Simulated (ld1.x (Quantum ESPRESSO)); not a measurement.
# Pseudopotential generation for iodine: ultrasoft, PBE, part 2 of 2

Task: generate the file, and judge it by its errors in other configurations, its logarithmic derivatives, its ghosts and its cutoff.

ld1.x (Quantum ESPRESSO) 7.5; PBE, scalar-relativistic. The steps go on from the part before.

## (3) Transferability test

File I.test.in:

```
 &input
   title='I', zed=53., rel=1, dft='PBE', iswitch=2,
   config='[Kr] 4d10 5s2 5p5'
 /
 &test
   file_pseudo='I.UPF', nconf=8,
   configts(1)='4s2 4p6 4d10 5s2 5p5',
   configts(2)='4s2 4p6 4d10 5s2 5p4',
   configts(3)='4s2 4p6 4d10 5s2 5p3',
   configts(4)='4s2 4p6 4d10 5s2 5p2',
   configts(5)='4s2 4p6 4d10 5s1 5p5',
   configts(6)='4s2 4p6 4d9 5s2 5p5',
   configts(7)='4s1 4p6 4d10 5s2 5p5',
   configts(8)='4s2 4p6 4d10 5s2 5p4.5'
 /
```

The run is started by

```bash
ld1.x < I.test.in > I.test.out
```

I.test.out, the pseudopotential blocks:

```text
     ---------------------- Testing the pseudopotential ----------------------

     I
     scalar relativistic calculation

     atomic number is 53.00   valence charge is 25.00
     dft =PBE   lsd =0 sic =0 latt =0  beta=0.20 tr2=1.0E-14
     mesh =1247 r(mesh) =  99.95380 xmin = -7.00 dx = 0.01250

     n l     nl             e AE (Ry)        e PS (Ry)    De AE-PS (Ry)
     1 0     4S   1( 2.00)      -13.27346      -13.27302       -0.00044
     2 1     4P   1( 6.00)       -9.37618       -9.37575       -0.00043
     3 2     4D   1(10.00)       -3.69545       -3.69508       -0.00037
     2 0     5S   1( 2.00)       -1.27940       -1.27928       -0.00013
     3 1     5P   1( 5.00)       -0.52079       -0.52071       -0.00008

     eps = 7.5E-15  iter = 14

     Etot =  -14232.800439 Ry,   -7116.400219 Ha, -193647.115053 eV
     Etotps =  -596.383200 Ry,    -298.191600 Ha,   -8114.206797 eV

     Ekin =     260.167604 Ry,     130.083802 Ha,    3539.760582 eV
     Encl =   -1386.101647 Ry,    -693.050824 Ha,  -18858.873651 eV
     Ehrt =     484.990623 Ry,     242.495312 Ha,    6598.633588 eV
     Ecxc =     -45.136314 Ry,     -22.568157 Ha,    -614.110837 eV
     Epseu=      89.696534 Ry,      44.848267 Ha,    1220.383521 eV

     ---------------------- End of pseudopotential test ----------------------

     ---------------------- Testing the pseudopotential ----------------------

     I
     scalar relativistic calculation

     atomic number is 53.00   valence charge is 25.00
     dft =PBE   lsd =0 sic =0 latt =0  beta=0.20 tr2=1.0E-14
     mesh =1247 r(mesh) =  99.95380 xmin = -7.00 dx = 0.01250

     n l     nl             e AE (Ry)        e PS (Ry)    De AE-PS (Ry)
     1 0     4S   1( 2.00)      -13.97663      -13.97616       -0.00048
     2 1     4P   1( 6.00)      -10.07894      -10.07846       -0.00048
     3 2     4D   1(10.00)       -4.39627       -4.39585       -0.00042
     2 0     5S   1( 2.00)       -1.92933       -1.92917       -0.00016
     3 1     5P   1( 4.00)       -1.12812       -1.12800       -0.00012

     eps = 9.1E-15  iter = 13

     Etot =  -14231.982320 Ry,   -7115.991160 Ha, -193635.983973 eV
     Etotps =  -595.564942 Ry,    -297.782471 Ha,   -8103.073839 eV
     dEtot_ae =       0.818119 Ry
     dEtot_ps =       0.818257 Ry,   Delta E=      -0.000138 Ry

     Ekin =     259.369766 Ry,     129.684883 Ha,    3528.905448 eV
     Encl =   -1368.445040 Ry,    -684.222520 Ha,  -18618.643267 eV
     Ehrt =     468.152444 Ry,     234.076222 Ha,    6369.538486 eV
     Ecxc =     -44.555238 Ry,     -22.277619 Ha,    -606.204900 eV
     Epseu=      89.913126 Ry,      44.956563 Ha,    1223.330394 eV

     ---------------------- End of pseudopotential test ----------------------

     ---------------------- Testing the pseudopotential ----------------------

     I
     scalar relativistic calculation

     atomic number is 53.00   valence charge is 25.00
     dft =PBE   lsd =0 sic =0 latt =0  beta=0.20 tr2=1.0E-14
     mesh =1247 r(mesh) =  99.95380 xmin = -7.00 dx = 0.01250

     n l     nl             e AE (Ry)        e PS (Ry)    De AE-PS (Ry)
     1 0     4S   1( 2.00)      -14.77297      -14.77248       -0.00049
     2 1     4P   1( 6.00)      -10.87440      -10.87387       -0.00053
     3 2     4D   1(10.00)       -5.18798       -5.18750       -0.00048
     2 0     5S   1( 2.00)       -2.64620       -2.64601       -0.00018
     3 1     5P   1( 3.00)       -1.79929       -1.79915       -0.00014

     eps = 2.9E-15  iter = 14

     Etot =  -14230.523651 Ry,   -7115.261826 Ha, -193616.137782 eV
     Etotps =  -594.105962 Ry,    -297.052981 Ha,   -8083.223396 eV
     dEtot_ae =       2.276787 Ry
     dEtot_ps =       2.277238 Ry,   Delta E=      -0.000451 Ry

     Ekin =     257.944749 Ry,     128.972375 Ha,    3509.517102 eV
     Encl =   -1348.384613 Ry,    -674.192307 Ha,  -18345.707260 eV
     Ehrt =     449.884994 Ry,     224.942497 Ha,    6120.997162 eV
     Ecxc =     -43.895457 Ry,     -21.947729 Ha,    -597.228123 eV
     Epseu=      90.344366 Ry,      45.172183 Ha,    1229.197722 eV

     ---------------------- End of pseudopotential test ----------------------

     ---------------------- Testing the pseudopotential ----------------------

     I
     scalar relativistic calculation

     atomic number is 53.00   valence charge is 25.00
     dft =PBE   lsd =0 sic =0 latt =0  beta=0.20 tr2=1.0E-14
     mesh =1247 r(mesh) =  99.95380 xmin = -7.00 dx = 0.01250

     n l     nl             e AE (Ry)        e PS (Ry)    De AE-PS (Ry)
     1 0     4S   1( 2.00)      -15.64677      -15.64626       -0.00051
     2 1     4P   1( 6.00)      -11.74675      -11.74616       -0.00059
     3 2     4D   1(10.00)       -6.05451       -6.05394       -0.00056
     2 0     5S   1( 2.00)       -3.41498       -3.41479       -0.00020
     3 1     5P   1( 2.00)       -2.52054       -2.52038       -0.00016

     eps = 9.0E-15  iter = 14

     Etot =  -14228.368071 Ry,   -7114.184035 Ha, -193586.809613 eV
     Etotps =  -591.949859 Ry,    -295.974929 Ha,   -8053.888122 eV
     dEtot_ae =       4.432368 Ry
     dEtot_ps =       4.433341 Ry,   Delta E=      -0.000973 Ry

     Ekin =     255.819967 Ry,     127.909983 Ha,    3480.607965 eV
     Encl =   -1326.303205 Ry,    -663.151603 Ha,  -18045.274401 eV
     Ehrt =     430.676322 Ry,     215.338161 Ha,    5859.649879 eV
     Ecxc =     -43.183763 Ry,     -21.591882 Ha,    -587.545032 eV
     Epseu=      91.040821 Ry,      45.520410 Ha,    1238.673467 eV

     ---------------------- End of pseudopotential test ----------------------

     ---------------------- Testing the pseudopotential ----------------------

     I
     scalar relativistic calculation

     atomic number is 53.00   valence charge is 25.00
     dft =PBE   lsd =0 sic =0 latt =0  beta=0.20 tr2=1.0E-14
     mesh =1247 r(mesh) =  99.95380 xmin = -7.00 dx = 0.01250

     n l     nl             e AE (Ry)        e PS (Ry)    De AE-PS (Ry)
     1 0     4S   1( 2.00)      -14.07947      -14.07902       -0.00045
     2 1     4P   1( 6.00)      -10.18083      -10.18038       -0.00045
     3 2     4D   1(10.00)       -4.49403       -4.49358       -0.00045
     2 0     5S   1( 1.00)       -1.98438       -1.98421       -0.00017
     3 1     5P   1( 5.00)       -1.17158       -1.17146       -0.00012

     eps = 4.1E-15  iter = 16

     Etot =  -14231.175313 Ry,   -7115.587657 Ha, -193625.004094 eV
     Etotps =  -594.757723 Ry,    -297.378862 Ha,   -8092.091063 eV
     dEtot_ae =       1.625126 Ry
     dEtot_ps =       1.625476 Ry,   Delta E=      -0.000351 Ry

     Ekin =     260.187621 Ry,     130.093811 Ha,    3540.032926 eV
     Encl =   -1365.822407 Ry,    -682.911203 Ha,  -18582.960530 eV
     Ehrt =     466.040600 Ry,     233.020300 Ha,    6340.805388 eV
     Ecxc =     -44.445344 Ry,     -22.222672 Ha,    -604.709705 eV
     Epseu=      89.281806 Ry,      44.640903 Ha,    1214.740857 eV

     ---------------------- End of pseudopotential test ----------------------

     ---------------------- Testing the pseudopotential ----------------------

     I
     scalar relativistic calculation

     atomic number is 53.00   valence charge is 25.00
     dft =PBE   lsd =0 sic =0 latt =0  beta=0.20 tr2=1.0E-14
     mesh =1247 r(mesh) =  99.95380 xmin = -7.00 dx = 0.01250

     n l     nl             e AE (Ry)        e PS (Ry)    De AE-PS (Ry)
     1 0     4S   1( 2.00)      -14.56003      -14.55825       -0.00178
     2 1     4P   1( 6.00)      -10.63643      -10.63476       -0.00167
     3 2     4D   1( 9.00)       -4.89422       -4.89238       -0.00185
     2 0     5S   1( 2.00)       -2.08844       -2.08819       -0.00025
     3 1     5P   1( 5.00)       -1.23376       -1.23358       -0.00018

     eps = 1.8E-15  iter = 15

     Etot =  -14228.519390 Ry,   -7114.259695 Ha, -193588.868420 eV
     Etotps =  -592.102577 Ry,    -296.051288 Ha,   -8055.965960 eV
     dEtot_ae =       4.281049 Ry
     dEtot_ps =       4.280623 Ry,   Delta E=       0.000426 Ry

     Ekin =     259.097368 Ry,     129.548684 Ha,    3525.199277 eV
     Encl =   -1351.141702 Ry,    -675.570851 Ha,  -18383.219365 eV
     Ehrt =     457.865767 Ry,     228.932884 Ha,    6229.581119 eV
     Ecxc =     -43.657965 Ry,     -21.828983 Ha,    -593.996879 eV
     Epseu=      85.733955 Ry,      42.866978 Ha,    1166.469888 eV

     ---------------------- End of pseudopotential test ----------------------

     ---------------------- Testing the pseudopotential ----------------------

     I
     scalar relativistic calculation

     atomic number is 53.00   valence charge is 25.00
     dft =PBE   lsd =0 sic =0 latt =0  beta=0.20 tr2=1.0E-14
     mesh =1247 r(mesh) =  99.95380 xmin = -7.00 dx = 0.01250

     n l     nl             e AE (Ry)        e PS (Ry)    De AE-PS (Ry)
     1 0     4S   1( 1.00)      -14.67925      -14.67994        0.00069
     2 1     4P   1( 6.00)      -10.74489      -10.74417       -0.00072
     3 2     4D   1(10.00)       -4.98185       -4.98008       -0.00177
     2 0     5S   1( 2.00)       -2.09688       -2.09674       -0.00014
     3 1     5P   1( 5.00)       -1.23731       -1.23719       -0.00012

     eps = 9.5E-15  iter = 17

     Etot =  -14218.842605 Ry,   -7109.421302 Ha, -193457.209046 eV
     Etotps =  -582.418832 Ry,    -291.209416 Ha,   -7924.211903 eV
     dEtot_ae =      13.957834 Ry
     dEtot_ps =      13.964367 Ry,   Delta E=      -0.006533 Ry

     Ekin =     267.967651 Ry,     133.983826 Ha,    3645.885633 eV
     Encl =   -1345.472399 Ry,    -672.736199 Ha,  -18306.084563 eV
     Ehrt =     456.080525 Ry,     228.040263 Ha,    6205.291666 eV
     Ecxc =     -43.376710 Ry,     -21.688355 Ha,    -590.170212 eV
     Epseu=      82.382100 Ry,      41.191050 Ha,    1120.865574 eV

     ---------------------- End of pseudopotential test ----------------------

     ---------------------- Testing the pseudopotential ----------------------

     I
     scalar relativistic calculation

     atomic number is 53.00   valence charge is 25.00
     dft =PBE   lsd =0 sic =0 latt =0  beta=0.20 tr2=1.0E-14
     mesh =1247 r(mesh) =  99.95380 xmin = -7.00 dx = 0.01250

     n l     nl             e AE (Ry)        e PS (Ry)    De AE-PS (Ry)
     1 0     4S   1( 2.00)      -13.61202      -13.61156       -0.00046
     2 1     4P   1( 6.00)       -9.71458       -9.71413       -0.00046
     3 2     4D   1(10.00)       -4.03310       -4.03270       -0.00039
     2 0     5S   1( 2.00)       -1.59469       -1.59454       -0.00015
     3 1     5P   1( 4.50)       -0.81530       -0.81520       -0.00010

     eps = 5.0E-15  iter = 14

     Etot =  -14232.467336 Ry,   -7116.233668 Ha, -193642.582957 eV
     Etotps =  -596.050047 Ry,    -298.025023 Ha,   -8109.674022 eV
     dEtot_ae =       0.333103 Ry
     dEtot_ps =       0.333153 Ry,   Delta E=      -0.000050 Ry

     Ekin =     259.842556 Ry,     129.921278 Ha,    3535.338075 eV
     Encl =   -1377.607573 Ry,    -688.803786 Ha,  -18743.305876 eV
     Ehrt =     476.791724 Ry,     238.395862 Ha,    6487.081878 eV
     Ecxc =     -44.857703 Ry,     -22.428852 Ha,    -610.320144 eV
     Epseu=      89.780949 Ry,      44.890475 Ha,    1221.532045 eV

     ---------------------- End of pseudopotential test ----------------------
```

The tests as a table, with energies relative to 4s2 4p6 4d10 5s2 5p5.

```tsv
valence configuration	charge	ΔE all-electron (eV)	error AE − PS (meV)
4s2 4p6 4d10 5s2 5p4	+1	11.131	-1.9
4s2 4p6 4d10 5s2 5p3	+2	30.977	-6.1
4s2 4p6 4d10 5s2 5p2	+3	60.305	-13
4s2 4p6 4d10 5s1 5p5	+1	22.111	-4.8
4s2 4p6 4d9 5s2 5p5	+1	58.247	+5.8
4s1 4p6 4d10 5s2 5p5	+1	189.906	-89
4s2 4p6 4d10 5s2 5p4.5	+0.5	4.532	-0.7
```

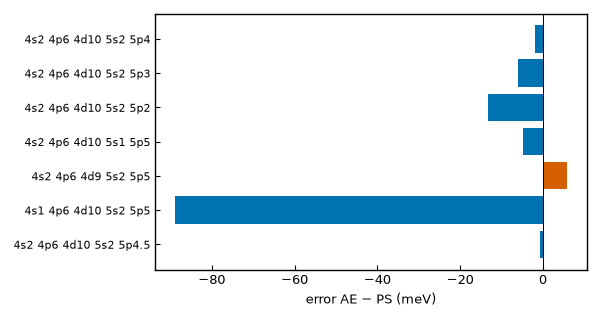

Error of the potential in each test configuration.

## (4) Scattering by logarithmic derivatives

Taken from the files of the generation run. The phase is arctan(r·u′/u) with u = r·R, unwrapped, with energies in Ry. A pole is an energy at which the radial function vanishes at the test radius. The pseudo phase is shifted by a multiple of π to meet the all-electron one at the reference energy. Levels narrower than the energy grid can be missing from the poles. Where the grid stepped over a known ghost or core level, its pole and its step of π were put in at the level's energy. The last column is the largest difference on the grid between −1 and +1 Ry.

```tsv
channel	radius (bohr)	reference (Ry)	poles AE	poles PS	window around the reference with phases within 0.05 rad (Ry)	largest difference near zero (rad)
s	1.20	-1.28	-11.45	-11.45, -9.62	above -9.6	0.000
p	1.20	-0.52	-6.88	-6.88	the whole range	0.000
d	1.20	-3.70	0.01	-0.00	the whole range	0.001
```

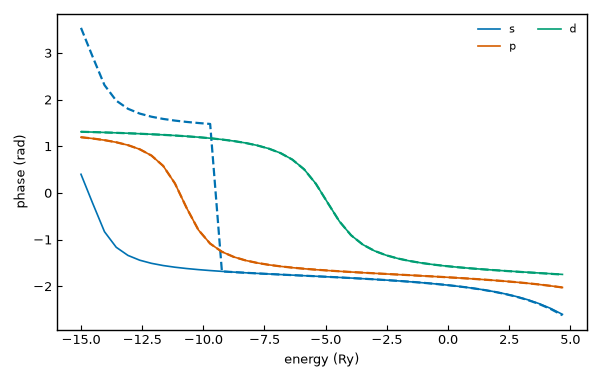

All-electron (solid) and pseudo (dashed) phases against energy.

## (5) Plane-wave convergence, by spherical Bessel functions

A separate test, outside the generator: the pseudo-atom's Hamiltonian at the reference potential is diagonalised in spherical Bessel functions j_l(qr) that vanish at 20 bohr, with q² up to the cutoff.

All-electron valence levels (Ry): 4s -13.2735, 5s -1.2794, 4p -9.3762, 5p -0.5208, 4d -3.6955. The lowest levels of each channel (Ry) by cutoff; the last column sums, over occupied levels, occupation times the distance from the level at 400 Ry. A positive value at high cutoff is not a bound level.

| cutoff (Ry) | s #1 | s #2 | s #3 | p #1 | p #2 | d #1 | f #1 | Σ f·Δε (mRy) |
| --- | --- | --- | --- | --- | --- | --- | --- | --- |
| 8 | -10.2591 | -0.6919 | -0.0027 | -4.1489 | -0.0758 | -0.1337 | 0.1154 | 76411.5 |
| 18 | -12.7350 | -1.1402 | -0.0287 | -7.6778 | -0.2852 | -1.0076 | 0.1154 | 39603.4 |
| 35 | -13.2442 | -1.2679 | -0.0365 | -9.1876 | -0.4503 | -2.2995 | 0.1154 | 15526.7 |
| 55 | -13.2732 | -1.2782 | -0.0372 | -9.3617 | -0.4960 | -3.2783 | 0.1154 | 4386.7 |
| 90 | -13.2735 | -1.2793 | -0.0373 | -9.3752 | -0.5190 | -3.6701 | 0.1154 | 269.9 |
| 140 | -13.2736 | -4.9436 | -1.2794 | -9.3761 | -0.5207 | -3.6945 | 0.1154 | 12.2 |
| 160 | -13.2737 | -6.9320 | -1.2794 | -9.3761 | -0.5208 | -3.6946 | 0.1154 | 9.7 |
| 230 | -13.2738 | -9.3570 | -1.2794 | -9.3762 | -0.5208 | -3.6954 | 0.1154 | 1.4 |
| 300 | -13.2738 | -9.6057 | -1.2794 | -9.3762 | -0.5208 | -3.6955 | 0.1154 | 0.3 |
| 400 | -13.2738 | -9.6208 | -1.2794 | -9.3762 | -0.5208 | -3.6955 | 0.1154 | 0.0 |

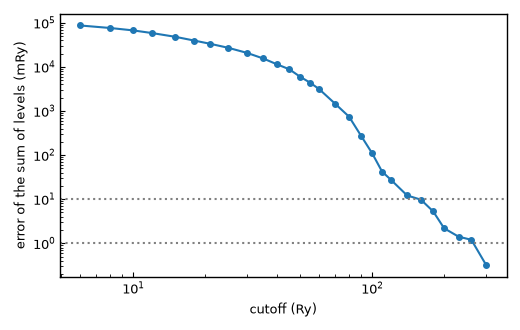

Occupation-weighted error of the valence levels against the cutoff; the dotted lines mark 10 and 1 mRy.

The sum stays within 10 mRy from 160 Ry and within 1 mRy from 300 Ry. The sum leaves out empty levels, which can need more. Ghost test: ghost state, bound below the all-electron valence or empty levels of the same l: s at -130.9 eV.

## (6) Outcome

This closing draws on all 2 parts.

| quantity | value |
| --- | --- |
| cutoffs for 10 and 1 mRy, occupied levels | 160 Ry and 300 Ry |
| bound ghosts | s at -130.90 eV |
| largest test error (AE − PS) | -89 meV, for 4s1 4p6 4d10 5s2 5p5 |
| largest phase difference near zero energy, channels read | 0.001 rad |
| lowest eigenvalue of the overlap (Bessel basis) | 0.068 (s) |
| density cutoff estimated by the generator | 1041 Ry |

What this shows: A bound ghost (s) makes it unfit for use: electrons can fall into a state that the atom doesn't have. The worst unpolarised test, 4s1 4p6 4d10 5s2 5p5, is off by 89 meV on 189.9 eV; by total energies transferability rates as fair. That test lies far up in energy; among those under 40 eV, nearer to bonding, the largest error is 6.1 meV. The potential is very hard: the looser tolerance needs 160 Ry. Near zero energy the phases of the channels with partial waves agree within 0.001 rad. The pseudo curves have a pole with no partner nearby in the atom's: s at -9.62 Ry.

Time and hardware: the run behind this took 3.5 s of wall time on one thread of Arm Neoverse N1. The machine was shared with other jobs, which can slow a run.
